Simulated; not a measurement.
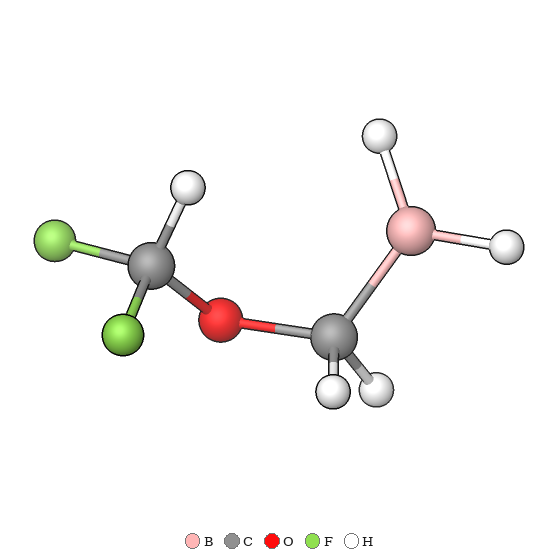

The computed structure is the end point of a PBE0-D4/def2-TZVP optimisation.

Draw it as a skeletal formula.

SMILES: BCOC(F)F

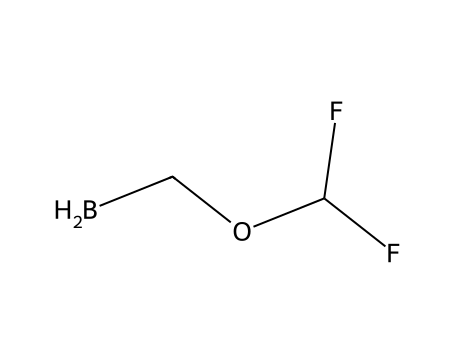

Cost: a run of the PBE0-D4/def2-TZVP relaxation behind this (11 atoms in its input) took 26 s of wall time on 4 threads of Arm Neoverse V2. The host was shared, and the program was a development build.
